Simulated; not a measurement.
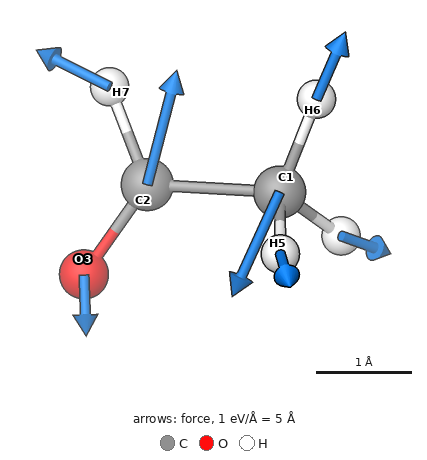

Starting geometry of C₂H₄O with the computed forces as blue arrows. A ball-and-stick model, seen from a free direction.

The start comes from GFN2-xTB.

These are results of an electronic-structure code, RKS PBE0-D4/def2-TZVP, not measurements.

Input
```yaml
crystal:
  periodic: [false, false, false]
  atoms:
    - {symbol: C, position_ang: [-0.508020, 0.328100, -0.228290]}
    - {symbol: C, position_ang: [0.673160, -0.419700, 0.312500]}
    - {symbol: O, position_ang: [1.208210, -1.341800, -0.233890]}
    - {symbol: H, position_ang: [-1.346990, -0.359890, -0.325590]}
    - {symbol: H, position_ang: [-0.276690, 0.690390, -1.228750]}
    - {symbol: H, position_ang: [-0.789060, 1.158230, 0.410870]}
    - {symbol: H, position_ang: [1.039390, -0.055330, 1.293150]}
basis:
  gaussian: {orbitals: def2-TZVP}
hamiltonian: {xc: pbe0, dispersion: d4}
relax: {f_tol: 0.005, max_steps: 150}
```

Launched with:
```bash
dft run in.yaml --threads 2 --pin off --events-out ev --progress --plain --max-ram 32768MiB --backend cpu
```

**What follows when this structure is relaxed?**

It isn't relaxed: the largest force vector, on C2, is 0.26 eV/Å. The final displacements have little in common with the starting forces (cosine between the two patterns −0.09). The energy falls by 5.48 kJ/mol in 11 accepted moves (14 points after the start). Largest force component: 0.18 eV/Å at the start, 0.00064 eV/Å at the end. The line search rejected the trial steps at points 2, 9, 10 of the run, counted from 0. The atom that moves furthest after the best rigid fit is H7 (0.62 Å). Largest moves by element: H 0.62 Å, O 0.58 Å, C 0.03 Å. Some distances before and after: C1–H6 1.085 → 1.095 Å, C1–H4 1.089 → 1.095 Å, C1–C2 1.499 → 1.494 Å, C2–H7 1.108 → 1.113 Å. Bond angles that change, for instance: H4–C1–H5 107.0° → 110.2°, H4–C1–H6 109.7° → 106.5°, C2–C1–H6 111.9° → 109.4°. Among other motions, groups turn about C1–C2 by about 55°.
